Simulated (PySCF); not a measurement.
## H₇OF₄ (charge +1): geometry relaxation

System: H₇OF₄, charge +1, SMILES [OH3+].F.F.F.F.
Method: PBE0-D3(BJ)/def2-SVPD geometry optimisation, gas phase (PySCF 2.14.0).

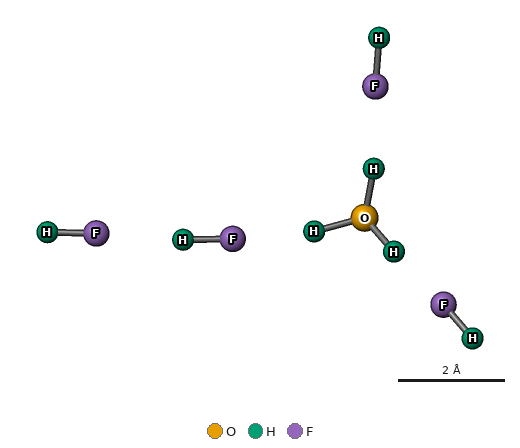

**Figure 1.** The structure as given in the input (ball-and-stick view, seen on its broad side). Bond lengths as drawn: F–H 0.93 to 0.95 Å and H–O 0.99 to 1.01 Å.

### Input file
```
{"job": {"xc": "PBE0", "basis": "def2-SVPD", "d3": "d3bj", "grid": 2, "kind": "geom", "shake": 0.01}, "charge": 1, "multiplicity": 1, "parts": [{"atoms": "0-3", "charge": 1, "multiplicity": 1}, {"atoms": "4-5", "charge": 0, "multiplicity": 1}, {"atoms": "6-7", "charge": 0, "multiplicity": 1}, {"atoms": "8-9", "charge": 0, "multiplicity": 1}, {"atoms": "10-11", "charge": 0, "multiplicity": 1}]}
O      0.490164    -0.128934     0.096417
H      0.420526     0.421214    -0.742521
H      0.129714    -1.035213    -0.098051
H      1.440087    -0.156049     0.395297
F     -0.119941    -2.579837    -0.405178
H     -0.326868    -3.496493    -0.395601
F     -0.576205    -5.125356    -0.290893
H     -0.764566    -6.031481    -0.238408
F      0.397824     1.326726    -2.159056
H      0.256579     1.890807    -2.896924
F      3.009103    -0.466175     0.860299
H      3.867898    -0.574088     1.248447
```

The first line tells a small driver script what to run in PySCF; the rest is the geometry in Å.

Command:
```bash
OMP_NUM_THREADS=1 python <driver script> task.json out
```

### The program's output
```
step   0  E = -477.78109368  max force = 0.021606
step   1  E = -477.78416861  max force = 0.005352
step   2  E = -477.78498707  max force = 0.001504
step   3  E = -477.78620919  max force = 0.006616
step   4  E = -477.78707399  max force = 0.005781
step   5  E = -477.78782067  max force = 0.002865
step   6  E = -477.78800399  max force = 0.002255
step   7  E = -477.78809546  max force = 0.000848
step   8  E = -477.78819863  max force = 0.000829
step   9  E = -477.78827037  max force = 0.000600
step  10  E = -477.78842231  max force = 0.001103
step  11  E = -477.78848631  max force = 0.001190
step  12  E = -477.78849634  max force = 0.000277
optimisation converged
```

### Trajectory as extended XYZ (Å, eV, eV/Å), 13 frames, from step=0 to step=12
```
12
Properties=species:S:1:pos:R:3:forces:R:3 step=0 energy=-13001.08577
O     0.4902   -0.1289    0.0964    0.2058   0.6040  -0.9269
H     0.4205    0.4212   -0.7425    0.0273  -0.2559   0.6746
H     0.1297   -1.0352   -0.0980    0.2094  -0.2268   0.2240
H     1.4401   -0.1560    0.3953   -0.3776  -0.2134  -0.0354
F    -0.1199   -2.5798   -0.4052    0.0165   0.0712  -0.0635
H    -0.3269   -3.4965   -0.3956   -0.0083   0.0428   0.0727
F    -0.5762   -5.1254   -0.2909   -0.0084  -0.1160   0.0048
H    -0.7646   -6.0315   -0.2384    0.0077   0.1571  -0.0203
F     0.3978    1.3267   -2.1591   -0.0600   0.3404  -0.4878
H     0.2566    1.8908   -2.8969    0.0786  -0.4334   0.6064
F     3.0091   -0.4662    0.8603    1.0201  -0.1442   0.4156
H     3.8679   -0.5741    1.2485   -1.1110   0.1740  -0.4642
12
Properties=species:S:1:pos:R:3:forces:R:3 step=1 energy=-13001.16945
O     0.5199   -0.1584    0.0401    0.0548  -0.2752   0.1163
H     0.4526    0.3965   -0.7674   -0.0557   0.1532  -0.2010
H     0.1848   -1.0851   -0.1230   -0.0500  -0.0478   0.0012
H     1.4529   -0.2150    0.3532    0.1229   0.0954   0.0838
F    -0.1254   -2.5760   -0.4633    0.0165   0.0897  -0.0240
H    -0.3067   -3.4845   -0.3028   -0.0353  -0.0691  -0.0418
F    -0.5330   -5.1313   -0.1716    0.0625   0.0954   0.0911
H    -0.8281   -5.9821   -0.3814   -0.0373   0.0117  -0.0442
F     0.4532    1.2989   -2.1691    0.0799  -0.1204   0.0888
H     0.1911    1.8905   -2.8301   -0.0563   0.0546  -0.0166
F     3.0290   -0.5409    0.8075   -0.2538  -0.0464  -0.1967
H     3.7990   -0.4491    1.3076    0.1519   0.0590   0.1430
12
Properties=species:S:1:pos:R:3:forces:R:3 step=2 energy=-13001.19172
O     0.5391   -0.1834    0.0345    0.0107   0.0048  -0.0285
H     0.4439    0.3779   -0.7730   -0.0021  -0.0232   0.0202
H     0.2130   -1.1164   -0.1153    0.0146  -0.0076  -0.0044
H     1.4733   -0.2013    0.3569    0.0084   0.0262   0.0096
F    -0.1245   -2.5703   -0.4666   -0.0209  -0.0029  -0.0644
H    -0.3154   -3.4817   -0.3265   -0.0147  -0.0739  -0.0051
F    -0.5156   -5.1195   -0.1386    0.0478   0.0699   0.0774
H    -0.8351   -5.9497   -0.3951   -0.0244   0.0583  -0.0414
F     0.4741    1.2783   -2.1662    0.0485  -0.0481   0.0074
H     0.1799    1.8840   -2.8033   -0.0306  -0.0130   0.0592
F     3.0147   -0.5499    0.7845    0.0242  -0.0282  -0.0359
H     3.7713   -0.4350    1.3085   -0.0616   0.0378   0.0059
12
Properties=species:S:1:pos:R:3:forces:R:3 step=3 energy=-13001.22497
O     0.5861   -0.2272    0.0208   -0.2089   0.2591  -0.1410
H     0.4263    0.3319   -0.7884    0.1361  -0.2223   0.2259
H     0.2970   -1.1785   -0.0967    0.0834   0.0404  -0.0659
H     1.5155   -0.1499    0.3622   -0.0984  -0.2013  -0.1327
F    -0.1502   -2.5975   -0.5287   -0.0289   0.1384  -0.0811
H    -0.3353   -3.5114   -0.3730    0.0591  -0.1110   0.0972
F    -0.4570   -5.0776   -0.0216   -0.0456  -0.0148  -0.0409
H    -0.8550   -5.8010   -0.4472    0.0356   0.1119   0.0316
F     0.5513    1.2086   -2.1662   -0.0620   0.0770  -0.0658
H     0.1353    1.8528   -2.6930    0.0482  -0.1226   0.1281
F     3.0071   -0.5940    0.7071    0.3402   0.1164   0.2760
H     3.6753   -0.3736    1.3219   -0.2589  -0.0713  -0.2315
12
Properties=species:S:1:pos:R:3:forces:R:3 step=4 energy=-13001.24851
O     0.5752   -0.2548    0.0082   -0.0528   0.2973  -0.0514
H     0.4388    0.3115   -0.7976    0.0921  -0.1451   0.1434
H     0.2844   -1.2012   -0.1341    0.0235  -0.0690  -0.0403
H     1.5071   -0.2023    0.3463   -0.0856  -0.1342  -0.0980
F    -0.1695   -2.5880   -0.5530   -0.0471  -0.0038  -0.0847
H    -0.3108   -3.5055   -0.3608    0.0313  -0.0580   0.0670
F    -0.4513   -5.0583   -0.0034   -0.0188   0.0274  -0.0286
H    -0.8573   -5.7599   -0.4560    0.0242   0.0776   0.0220
F     0.5649    1.1896   -2.1612   -0.0484   0.0542  -0.0489
H     0.1234    1.8393   -2.6582    0.0343  -0.0856   0.0890
F     3.0190   -0.5920    0.6990    0.2008   0.0832   0.1730
H     3.6628   -0.3572    1.3303   -0.1537  -0.0440  -0.1424
12
Properties=species:S:1:pos:R:3:forces:R:3 step=5 energy=-13001.26882
O     0.5772   -0.3342   -0.0199    0.0472   0.0091   0.0310
H     0.4970    0.2470   -0.8197    0.0071  -0.0051  -0.0262
H     0.2680   -1.2697   -0.2154   -0.1064  -0.1278  -0.0680
H     1.5135   -0.3472    0.3051    0.0176   0.0182   0.0153
F    -0.2493   -2.6188   -0.6731    0.1017   0.1473   0.0632
H    -0.2578   -3.5073   -0.3235   -0.1064   0.0311  -0.1145
F    -0.4225   -4.9696    0.0581    0.0221  -0.0937   0.0515
H    -0.8566   -5.5909   -0.4785    0.0069  -0.0009   0.0212
F     0.6123    1.1237   -2.1542   -0.0263  -0.0054   0.0187
H     0.0808    1.7874   -2.5258    0.0012   0.0128  -0.0161
F     3.0478   -0.5802    0.6661   -0.0007   0.0031  -0.0095
H     3.6016   -0.2977    1.3541    0.0359   0.0114   0.0334
12
Properties=species:S:1:pos:R:3:forces:R:3 step=6 energy=-13001.27381
O     0.5727   -0.3372   -0.0228    0.0725   0.0221   0.0469
H     0.5033    0.2458   -0.8207   -0.0102   0.0314  -0.0301
H     0.2521   -1.2704   -0.2240   -0.0123  -0.0271   0.0303
H     1.5069   -0.3599    0.3064    0.0071   0.0170   0.0147
F    -0.2200   -2.5968   -0.6548   -0.0596  -0.1160  -0.0784
H    -0.2944   -3.5002   -0.3564    0.0187   0.0034   0.0464
F    -0.4151   -4.9915    0.0707   -0.0171   0.1011  -0.0689
H    -0.8558   -5.6001   -0.4743    0.0051  -0.0550   0.0398
F     0.6005    1.1268   -2.1506    0.0005  -0.0133  -0.0034
H     0.0834    1.7929   -2.5368   -0.0135   0.0244  -0.0114
F     3.0551   -0.5766    0.6725   -0.0414  -0.0090  -0.0434
H     3.6129   -0.2991    1.3584    0.0501   0.0210   0.0577
12
Properties=species:S:1:pos:R:3:forces:R:3 step=7 energy=-13001.27630
O     0.5745   -0.3202   -0.0124    0.0173  -0.0270   0.0083
H     0.5011    0.2589   -0.8128   -0.0192   0.0145  -0.0062
H     0.2477   -1.2536   -0.2041    0.0084  -0.0111   0.0069
H     1.5087   -0.3427    0.3158    0.0066   0.0119   0.0170
F    -0.2121   -2.5995   -0.6495   -0.0254   0.0341  -0.0434
H    -0.3039   -3.4991   -0.3502   -0.0042  -0.0220  -0.0287
F    -0.4291   -4.9884    0.0331    0.0073  -0.0093   0.0436
H    -0.8514   -5.6579   -0.4511   -0.0046   0.0072  -0.0035
F     0.5808    1.1421   -2.1514    0.0133  -0.0157  -0.0121
H     0.0928    1.8094   -2.5718   -0.0155   0.0097   0.0100
F     3.0521   -0.5695    0.6875    0.0019  -0.0082  -0.0231
H     3.6387   -0.3136    1.3584    0.0141   0.0159   0.0313
12
Properties=species:S:1:pos:R:3:forces:R:3 step=8 energy=-13001.27911
O     0.5816   -0.3379   -0.0131    0.0220   0.0052   0.0023
H     0.5008    0.2436   -0.8125    0.0049  -0.0132   0.0031
H     0.2610   -1.2736   -0.2055   -0.0184  -0.0197  -0.0345
H     1.5163   -0.3502    0.3159    0.0053   0.0011  -0.0018
F    -0.2326   -2.6020   -0.6811    0.0040   0.0165   0.0087
H    -0.2989   -3.4978   -0.3595   -0.0178   0.0135  -0.0426
F    -0.4235   -4.9775    0.0542    0.0000   0.0012   0.0112
H    -0.8515   -5.6278   -0.4515    0.0039  -0.0060   0.0167
F     0.5920    1.1286   -2.1570   -0.0161  -0.0130   0.0190
H     0.0827    1.8011   -2.5434    0.0015  -0.0001   0.0023
F     3.0622   -0.5713    0.6787    0.0045   0.0130   0.0114
H     3.6239   -0.2996    1.3655    0.0062   0.0014   0.0043
12
Properties=species:S:1:pos:R:3:forces:R:3 step=9 energy=-13001.28106
O     0.5891   -0.3524   -0.0186    0.0263  -0.0308   0.0106
H     0.5120    0.2340   -0.8143   -0.0037   0.0025  -0.0049
H     0.2649   -1.2861   -0.2210   -0.0108   0.0020  -0.0165
H     1.5232   -0.3690    0.3117   -0.0001   0.0059   0.0019
F    -0.2449   -2.6001   -0.7020    0.0029  -0.0004  -0.0023
H    -0.3044   -3.4961   -0.3779   -0.0159   0.0234  -0.0237
F    -0.4216   -4.9639    0.0651   -0.0045   0.0033  -0.0074
H    -0.8484   -5.6152   -0.4407    0.0051  -0.0158   0.0238
F     0.5885    1.1165   -2.1520   -0.0127  -0.0012   0.0016
H     0.0784    1.7954   -2.5260    0.0011   0.0004   0.0020
F     3.0706   -0.5650    0.6794    0.0004   0.0074   0.0038
H     3.6214   -0.2903    1.3735    0.0120   0.0033   0.0111
12
Properties=species:S:1:pos:R:3:forces:R:3 step=10 energy=-13001.28520
O     0.6129   -0.3922   -0.0256    0.0173  -0.0483  -0.0040
H     0.5359    0.2111   -0.8082   -0.0057   0.0153  -0.0085
H     0.2793   -1.3195   -0.2535    0.0071   0.0388   0.0080
H     1.5451   -0.4129    0.3086   -0.0004   0.0075   0.0031
F    -0.2749   -2.5894   -0.7683   -0.0043  -0.0567  -0.0007
H    -0.3332   -3.4828   -0.4349   -0.0041   0.0428  -0.0080
F    -0.4231   -4.9305    0.0806   -0.0101   0.0097  -0.0268
H    -0.8375   -5.6146   -0.3911    0.0046  -0.0165   0.0253
F     0.5709    1.0914   -2.1481   -0.0046  -0.0012   0.0048
H     0.0665    1.7902   -2.4915   -0.0026   0.0056  -0.0020
F     3.0997   -0.5438    0.6902   -0.0104  -0.0007  -0.0061
H     3.6290   -0.2690    1.4006    0.0131   0.0039   0.0150
12
Properties=species:S:1:pos:R:3:forces:R:3 step=11 energy=-13001.28694
O     0.6342   -0.4137   -0.0312   -0.0114  -0.0612  -0.0117
H     0.5523    0.2031   -0.8026   -0.0038   0.0133  -0.0046
H     0.2938   -1.3353   -0.2744    0.0197   0.0492   0.0148
H     1.5647   -0.4343    0.3073   -0.0008  -0.0016  -0.0011
F    -0.2940   -2.5827   -0.8169    0.0036  -0.0424   0.0113
H    -0.3593   -3.4731   -0.4793    0.0027   0.0360  -0.0072
F    -0.4298   -4.9104    0.0819   -0.0074  -0.0004  -0.0147
H    -0.8287   -5.6324   -0.3440    0.0011  -0.0029   0.0133
F     0.5517    1.0773   -2.1427   -0.0005   0.0117  -0.0081
H     0.0602    1.7908   -2.4747   -0.0016  -0.0008   0.0045
F     3.1200   -0.5273    0.7030    0.0006   0.0005   0.0029
H     3.6415   -0.2576    1.4215   -0.0022  -0.0015   0.0005
12
Properties=species:S:1:pos:R:3:forces:R:3 step=12 energy=-13001.28721
O     0.6384   -0.4171   -0.0328   -0.0083  -0.0080  -0.0143
H     0.5539    0.2043   -0.8005    0.0020   0.0033  -0.0007
H     0.2973   -1.3363   -0.2790    0.0110   0.0137   0.0098
H     1.5686   -0.4376    0.3062    0.0020  -0.0017  -0.0014
F    -0.2928   -2.5822   -0.8229   -0.0006  -0.0124  -0.0062
H    -0.3650   -3.4717   -0.4873    0.0055   0.0063   0.0016
F    -0.4332   -4.9080    0.0782   -0.0034  -0.0060   0.0002
H    -0.8281   -5.6412   -0.3316   -0.0030  -0.0002   0.0043
F     0.5485    1.0788   -2.1442    0.0013   0.0039   0.0034
H     0.0576    1.7939   -2.4733   -0.0039   0.0032   0.0018
F     3.1232   -0.5245    0.7066    0.0007  -0.0012  -0.0004
H     3.6447   -0.2572    1.4259   -0.0033  -0.0008   0.0018
```

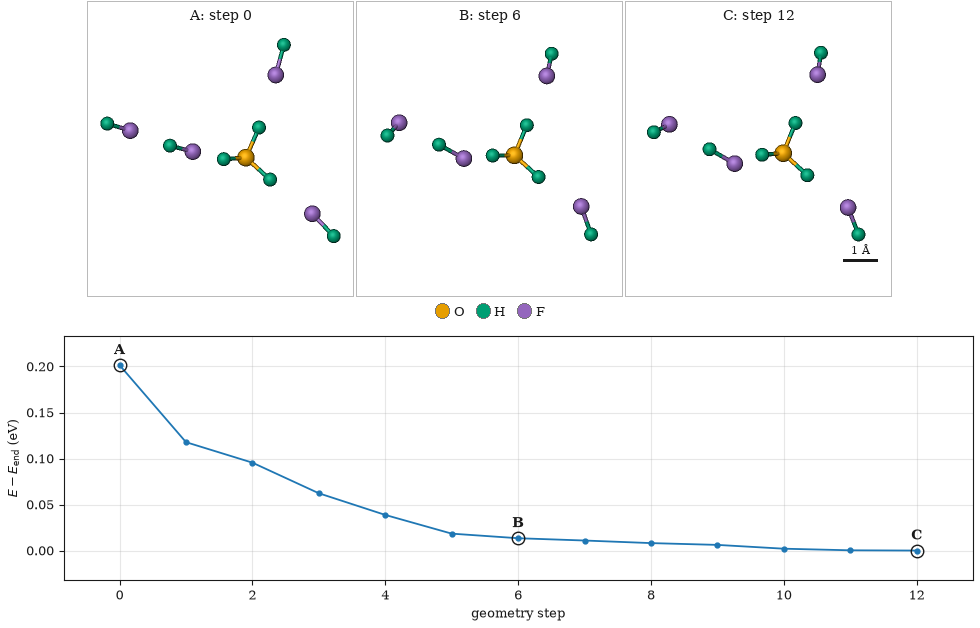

**Figure 2.** Frames of the relaxation (ball-and-stick view, seen at a tilt) above the curves, on which the letters mark them (steps are counted from 0).

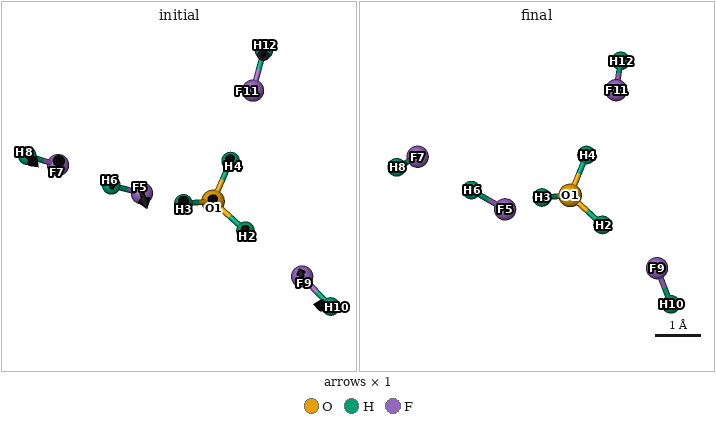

**Figure 3.** Before (left) and after (right) the relaxation, at one scale (ball-and-stick view, seen at a tilt). The black arrows give the displacements, at true length. The largest move after the best rigid fit is that of H10, 0.51 Å. Largest moves by element: H 0.51 Å, F 0.48 Å, O 0.29 Å. Among the contacts that change: F11–H12 0.949 → 0.928 Å, O1–H3 0.995 → 1.011 Å, O1–H2 1.006 → 0.991 Å, F5–H6 0.940 → 0.954 Å. Among the angles that change: H2–O1–H3 108.1° → 110.6°. Over 12 geometry steps the energy falls by 0.201 eV. The largest force component goes from 1.1 to 0.014 eV/Å. (Atoms are counted from 1 in the order of the input.)

### Key numbers

| quantity | value |
| --- | --- |
| outcome | converged |
| total energy | −477.788496 hartree |
| point group | C1 |
| hardware | 1 CPU thread, shared host |
| wall time | 98 s |
| peak memory | 0.77 GiB |

Hardware used: one thread of Intel Xeon 6975P-C. The machine was shared with other jobs.
